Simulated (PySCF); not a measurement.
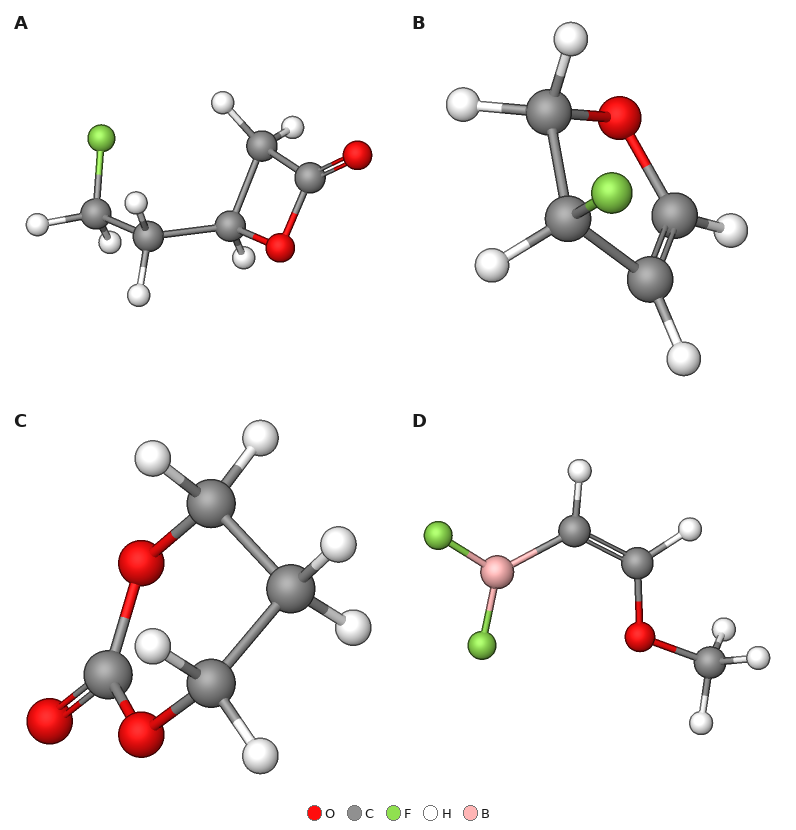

Source: calculation with PySCF.

```xyz
11
charge 0, multiplicity 1
F    -0.3867   -1.0342    1.7243
C    -0.2478   -0.8334    0.3564
C     1.1300   -0.3619   -0.0010
C     1.0345    0.8687   -0.4917
O    -0.2224    1.3555   -0.5882
C    -1.1121    0.3549   -0.0998
H    -0.5322   -1.7892   -0.0976
H     2.0152   -0.9368    0.1708
H     1.8064    1.5312   -0.8390
H    -1.8021    0.0852   -0.9027
H    -1.6773    0.7626    0.7425
```

**Which panel shows the molecule in this file?**

B. The file holds C4H5FO, `F[C@@H]1C=COC1`.

Run times: 4 timed runs behind this (inputs of 11 to 15 atoms) took 14 to 21 s of wall time each, on one thread of Intel Xeon Platinum 8488C. The hosts were shared, so the times are rough.
